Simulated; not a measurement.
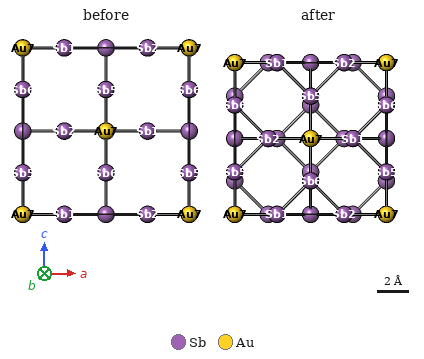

The structure of a crystal of Sb6Au (a generated structure, set up in Fm-3m) (coarse preliminary run) before (left) and after (right) a relaxation, at one scale.

A ball-and-stick model of the conventional cell (4 times the calculation's cell), seen along the b axis. Lengths and directions refer to the drawn axes.

Method: DFT PBE, scalar-relativistic, plane waves, PAW. Set-up: plane-wave cutoff 420 eV; k-point mesh 4 × 4 × 4; occupations gaussian; smearing width 0.1 eV; no spin polarisation; cell and atoms relaxed; force threshold 0.04 eV/Å; at most 70 steps.

Describe what moved and what it gained.

The largest moves relative to the cell, 0.29 Å, are those of Sb atoms. Au stays in place. The volume changes by −24.3 %, with a = b = c 11.064 → 10.083 Å (−8.9 %). Among the contacts that change: Sb–Sb 3.912 → 3.152 Å, Au–Sb 2.766 → 2.813 Å. New near contacts form: Sb–Sb (3.91 → 3.15 Å). The space group stays Fm-3m (No. 225). After 4 accepted moves (6 points after the start) the energy has fallen by 3.309 eV per cell of the calculation. Largest force component: 0.69 eV/Å at the start, 0.018 eV/Å at the end. The pressure goes from −4.61 to 0.11 GPa. The line search rejected the trial step at point 3 of the run, counted from 0. The SCF was repeated once at an unchanged geometry on a basis and grid sized afresh for the cell, which shifted the energy by 9.3 meV per cell of the calculation at most. The run took 29 s on 1 thread of AMD EPYC 9R45 96-Core Processor (Zen 5) (shared host), peak memory 0.71 GiB.
